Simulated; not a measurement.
## Run report: AlCu$_{3}$, phonon calculation

System: AlCu$_{3}$ (4 atoms in the cell).
Method: DFT PBE, scalar-relativistic, plane waves, PAW.

The structure was made by a generator, so it may or may not be a known phase. The run did not end well. Figures and captions count atoms from 1; the log counts them from 0 in places.

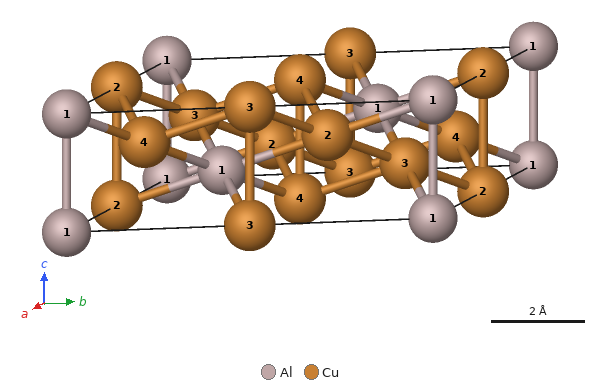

**Figure 1.** The input geometry (ball-and-stick view of the cell 3 times as large as that of the calculation, set on its symmetry axes, seen slightly off an axis; atoms are numbered from 1 in the order of the input).

## Input file
```yaml
crystal:
  lattice:
    - [4.1123725082, 2.3742793746, 0.8666093676]
    - [-4.1123725082, 2.3742793746, 0.8666093676]
    - [0.0, -4.7485587492, 0.8666093676]
  atoms:
    - { symbol: Al, position: [0.0, 0.0, 0.0] }
    - { symbol: Cu, position: [0.5, 0.5, 0.0] }
    - { symbol: Cu, position: [0.0, 0.5, 0.5] }
    - { symbol: Cu, position: [0.5, 0.0, 0.5] }
basis:
  ecutwfc: 420
kpoints:
  mp_grid: { grid: [18, 18, 18] }
hamiltonian:
  xc: pbe
scf:
  occupations: { method: fermi_dirac, width: 0.15 }
output:
  eigenvalues: true
phonons:
  method: dfpt
  eigenvectors: true
```

Machine: 1 thread of Intel Xeon (Granite Rapids), 32 GiB of memory available, shared host.

Command:
```bash
dft run input.yaml --threads 1 --pin off --max-ram 2560MiB --backend cpu --events-out ev --progress --plain --runs-dir out
```

## The program's output
```
zone centre: on kpoints.mp_grid the ground state, and the responses unless they are solved on pairs of k-points, stand on 1550 of the mesh's 5832 k-points, reduced under 4 symmetry operations, with k and −k counted as one. Each operation leaves every solved displacement unchanged or reverses it
Engine: dft, x86_64-unknown-linux-gnu
Pseudopotentials: kind: paw
Pseudopotential: Al, paw, valence charge 3, recommended cutoff 420 eV (normal), Al.paw
Pseudopotential: Cu, paw, valence charge 19, recommended cutoff 420 eV (normal), Cu.paw
Functional definition: PBE
  parameter kappa = 0.804
  parameter beta = 0.06672455060314922
  exchange = pbe_x(kappa = kappa, mu = beta*pi^2/3)
  correlation = pbe_c(beta = beta)
Crystal: 4 atoms, lattice volume = 50.769 Å³
Basis set: ecut = 420 eV, 993 PW (Γ), exchange–correlation on 72×72×72 points (8 copies of the dense FFT grid, shifted against one another)
Bands: 36, of which v1, the nominal top of the filled ones, is band 30 counted from 1 (29 counted from 0)
Symmetry: 12 space group operations
k-points: 1550 of 5832 (irreducible under 4 space group operations)
Non-local potential: Al, projectors of the file, l = 0: 2, l = 1: 2, l = 2: 1
Non-local potential: Cu, projectors of the file, l = 0: 3, l = 1: 2, l = 2: 3, l = 3: 1
PAW form: soft (Blöchl's): semilocal exchange-correlation on the pseudo side does not see the compensation charge
PAW one-centre angular grid: Al, 110 points (default); XC on 64 Gauss nodes
PAW one-centre angular grid: Cu, 590 points (default); XC on 64 Gauss nodes
Initial density: superposition of atomic densities (neutral atoms: chi_scale 0, normalization atom), corrected by the library's trained network
Initial wavefunctions: pseudopotential atomic-orbital guess
Functional: x = pbe(κ = 0.804, μ = 0.2195149727645171), c = pbe(β = 0.06672455060314922)
SCF iter   1: F=—  HF=-20413.474028 eV  |F-HF|=—  |Δ(HF+E_count)|=         —  Δρ=4.08e-3  dr2=5.05e-3  ethr=1.77e-3  ⟨swp⟩=5.1  Hψ=190937  notcnv=0  defer=98
preconditioner: auto → Kerker (q_TF=auto, 2.805 Å⁻¹)  [metal: Δε(μ)=0.011 eV  Ē_g=8.505 eV  σ=0.150 eV  W_gap=0.02  n_scr=18 (ndim 8)  ℏωp=31.3 eV  f_vac=0.000  D(μ)=1.16/eV (n_scr^D=6)]
SCF iter   2: F=—  HF=-20413.473227 eV  |F-HF|=—  |Δ(HF+E_count)|=   8.00e-4  Δρ=1.11e-3  dr2=4.32e-4  ethr=8.42e-6  ⟨swp⟩=2.0  Hψ=94356  notcnv=0  defer=93
SCF iter   3: F=—  HF=-20413.473131 eV  |F-HF|=—  |Δ(HF+E_count)|=   9.67e-5  Δρ=7.64e-4  dr2=2.47e-4  ethr=7.20e-7  ⟨swp⟩=2.3  Hψ=98661  notcnv=0  defer=93
SCF iter   4: F=—  HF=-20413.473090 eV  |F-HF|=—  |Δ(HF+E_count)|=   4.10e-5  Δρ=1.85e-4  dr2=1.84e-5  ethr=4.12e-7  ⟨swp⟩=2.5  Hψ=76322  notcnv=0  defer=93
SCF iter   5: F=—  HF=-20413.473089 eV  |F-HF|=—  |Δ(HF+E_count)|=   6.40e-7  Δρ=6.56e-5  dr2=3.35e-6  ethr=3.07e-8  ⟨swp⟩=2.0  Hψ=82316  notcnv=0  defer=93
SCF iter   6: F=—  HF=-20413.473088 eV  |F-HF|=—  |Δ(HF+E_count)|=   1.29e-6  Δρ=1.15e-5  dr2=2.08e-7  ethr=5.58e-9  ⟨swp⟩=2.0  Hψ=69528  notcnv=0  defer=93
SCF iter   7: F=—  HF=-20413.473088 eV  |F-HF|=—  |Δ(HF+E_count)|=   5.51e-8  Δρ=4.80e-6  dr2=2.02e-8  ethr=3.47e-10  ⟨swp⟩=2.5  Hψ=95888  notcnv=0  defer=93
SCF iter   8: F=—  HF=-20413.473088 eV  |F-HF|=—  |Δ(HF+E_count)|=   4.86e-9  Δρ=1.49e-6  dr2=1.21e-9  ethr=3.37e-11  ⟨swp⟩=2.2  Hψ=84625  notcnv=0  defer=93
SCF iter   9: F=—  HF=-20413.473088 eV  |F-HF|=—  |Δ(HF+E_count)|=  2.76e-10  Δρ=2.42e-7  dr2=2.61e-11  ethr=2.02e-12  ⟨swp⟩=2.0  Hψ=69910  notcnv=0  defer=93
SCF iter  10: F=-20413.473088 eV  HF=-20413.473088 eV  |F-HF|=3.64e-12  |Δ(HF+E_count)|=  3.64e-12  Δρ=6.22e-8  dr2=1.65e-12  ethr=1.00e-12  ⟨swp⟩=5.5  Hψ=252341  notcnv=0
SCF 1 converged in 10 iterations: F = -20413.473088 eV  dr2 = 1.65e-12
  greatest PAW one-centre occupation: 1.000 electrons in one spin orbital (limit 2), on the Cu atom at site 3 (counted from 0), in its partial waves of l = 0
```

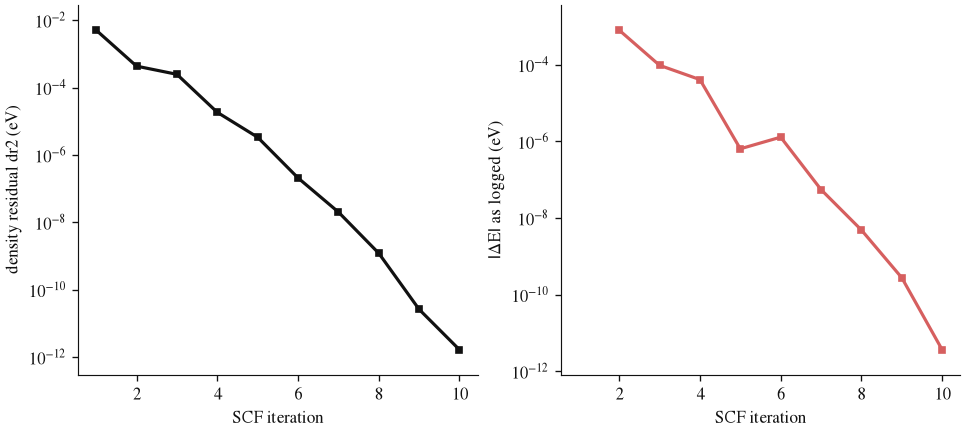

**Figure 2.** Convergence of the self-consistent field: density residual dr2 and size of the energy change against the SCF iteration. The run ended after 10 iterations.

```
Step stopped at a memory limit. What follows is not a result of the run: it is the report of the last solve that finished, which converged after 10 SCF iterations.
Free energy (F): -20413.473088 eV
Harris-Foulkes:  -20413.473088 eV  (|F-HF|=3.64e-12)
Internal energy: -20413.386967 eV  (E = F + TS)
E sigma→0 (E₀):  -20413.430028 eV
Entropy (-TS):   -0.086120 eV (-21.530 meV/atom)
Fermi energy:    14.417031 eV
--- Per-component energies (eV) ---
  E_band       = -1199.613472
  E_kinetic    = 922.960320
  E_local      = -14459.528390  (includes V_loc(G=0)·N_el)
  E_nonlocal   = 1179.183625
  E_hartree    = 6446.601942
  E_xc         = -308.871037
  E_vxc        = -376.282954  (∫ρ·V_xc dr)
  E_paw        = -5455.960413  (= ΣΔE_a)
  E_vpaw       = -1359.150655  (= ΣTr[D̂ρ^β])
  E_aug_tail   = 0.000797  (compensation charges beyond the density's cutoff)
  E_ewald      = -8737.773812
  E_smearing   = -0.086120  (= −TS)
  E_closure    = 0.000000  (closes the sum)
  Σ components = -20413.473088   (vs F -20413.473088, Δ=0.00e0)
--- Band table (eV; the first three rows and the last of 1550) ---
  k-point 0: bands = ["-98.4664", "-98.4577", "-98.4577", "-55.9434", "-55.9434", "-55.9168", "-55.8171", "-55.7763", "-55.7763", "-55.7552", "-55.7366", "-55.7366", "4.0699", "9.0870", "9.6901", "9.6901", "10.6141", "10.6141", "10.9259", "11.5096", "11.5096", "11.7515", "11.9814", "11.9814", "11.9953", "11.9953", "12.0801", "12.1038", "12.1038", "12.7215", "13.6978", "15.6498", "17.0087", "17.0087", "26.5751", "27.2537"]
  k-point 1: bands = ["-98.4662", "-98.4577", "-98.4576", "-55.9432", "-55.9431", "-55.9170", "-55.8164", "-55.7774", "-55.7773", "-55.7566", "-55.7372", "-55.7370", "4.1485", "9.1223", "9.7236", "9.7301", "10.6218", "10.6304", "10.9408", "11.3982", "11.4957", "11.6451", "11.7166", "11.7390", "11.9788", "12.0446", "12.0817", "12.3953", "12.4258", "12.6605", "13.9205", "15.7221", "17.0494", "17.1073", "25.0948", "27.8871"]
  k-point 2: bands = ["-98.4657", "-98.4575", "-98.4573", "-55.9425", "-55.9423", "-55.9175", "-55.8144", "-55.7804", "-55.7803", "-55.7608", "-55.7389", "-55.7379", "4.3828", "9.2232", "9.8180", "9.8457", "10.6399", "10.6728", "10.9801", "11.1200", "11.3246", "11.5024", "11.5712", "11.7132", "11.7482", "12.0190", "12.0789", "12.4631", "12.7881", "13.0232", "14.3619", "15.9387", "17.1847", "17.4191", "23.3347", "25.9348"]
  k-point 1549: bands = ["-98.4595", "-98.4595", "-98.4523", "-55.9418", "-55.9278", "-55.9278", "-55.8205", "-55.8205", "-55.8128", "-55.7678", "-55.7678", "-55.7279", "8.8704", "9.5740", "9.5740", "10.1338", "10.1338", "10.4226", "11.0991", "11.1553", "11.1553", "11.9291", "12.0917", "12.0917", "12.1517", "12.5402", "12.6494", "12.6494", "12.7240", "12.7240", "15.7233", "16.4360", "16.4360", "20.4386", "20.4386", "20.8783"]
End of that report.
Error: memory limit exceeded: the `dfpt response` phase needs 3.07 GiB against the run's memory maximum of 2.50 GiB; largest carriers: scf state 0.83 GiB, retained responses 0.73 GiB, fixed right-hand sides 0.70 GiB, frozen projections 0.30 GiB, unmodelled-tail allowance 0.28 GiB; wavefunction blocks cannot be spilled: a `phonons` calculation is not among those that spill (`scf`, `evaluate`, and `md` and `relax` at a fixed cell)
with nothing else changed it takes a maximum of at least 3.08 GiB, with nothing to spare, and 3.39 GiB leaves up to a tenth: --max-ram 3.39GiB where that set the maximum, else more of the term that did, and with no share typed, where 3.39 GiB is over 0.88 of the host's memory or its container's limit, a share of 0.88 or more that holds the maximum too (--max-ram-frac F), where one does; The budget is ten elevenths of this run's memory maximum, which was set by `override`, `--max-ram`. Only more of that lifts it, as far as the next of its terms, where there is one: `probe`, the memory found free on the host or within its container's limit (plus what this process already holds); `hard-limit-fraction`, `--max-ram-frac`'s share of the host's memory or its container's limit, at most the whole. Or run on fewer --threads (every phase holds memory for each worker), or reduce the deck (k-points, bands, cutoff, basis.xc_grid; a resume cannot: its deck is fixed); --dry-run prints the memory plan (there is none under scf.eigensolver.kind: dense, nor of a phonons: deck that is refused for the q-mesh of its integrals; under relax.cell it leaves out what runs after the relaxation; the manual's page Python interface lists what else it leaves out, under The engine at run.memory_plan())
```

## What the run reported

```csv
quantity,value
outcome,ended with an error
space group (tolerance 0.01 Å),R-3m (166)
wall time,93 s
peak memory,2 GiB
```

## What went wrong

The run ended with an error: “memory limit exceeded: the `dfpt response` phase needs 3.07 GiB against the run's memory maximum of 2.50 GiB; largest carriers: scf state 0.83 GiB, retained responses 0.73 GiB, fixed right-hand sides 0.70 GiB, frozen projections 0.30 GiB, unmodelled-tail allowance 0.28 GiB …” Results for this metal are sensitive to the k-point mesh.
